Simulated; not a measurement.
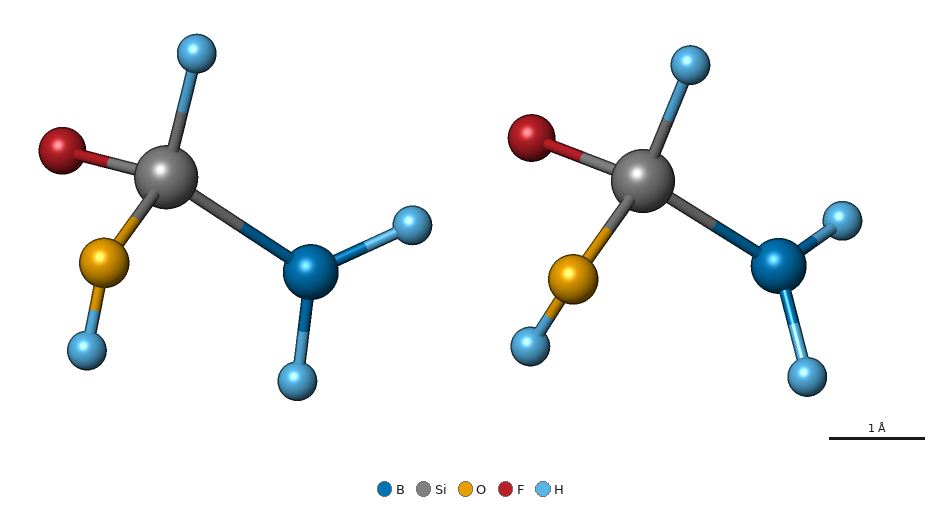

Two geometries of BSiH4OF, drawn at one scale. One is the start of a relaxation, the other its converged end. Style: ball-and-stick. Shown at a tilt.

Method: RKS PBE0-D4/6-31G*. Set-up: no spin polarisation; force threshold 0.02 eV/Å; at most 50 steps.

**Which of the two is the end point?**

The left one is the relaxed one. The run was meant to prepare an end point of a later path (hydrogen shift) calculation, from a guessed geometry; whether the relaxed structure still is that end point isn't judged here. The largest move after the best rigid fit is that of an H atom, 0.82 Å. Largest moves by element: H 0.82 Å, O 0.18 Å, F 0.15 Å, B 0.09 Å, Si 0.08 Å. Among the contacts that change: B–Si 1.877 → 2.018 Å, F–Si 1.676 → 1.618 Å, O–Si 1.710 → 1.656 Å, B–H 1.250 → 1.200 Å. Bond angles that change, for instance: B–Si–H 109.8° → 117.1°, Si–O–H 108.9° → 115.6°, B–Si–F 111.7° → 106.6°. Among other motions, groups turn about B–Si by about 50°. The energy falls by 38.3 kJ/mol in 16 accepted moves (20 points after the start). Largest force component: 2.9 eV/Å at the start, 0.015 eV/Å at the end. The line search rejected the trial steps at points 3, 7, 10, 18 of the run, counted from 0. Cost: 43 s on 1 thread of Intel(R) Xeon(R) Platinum 8488C (Sapphire Rapids), with other jobs on the host, peak memory 0.18 GiB.
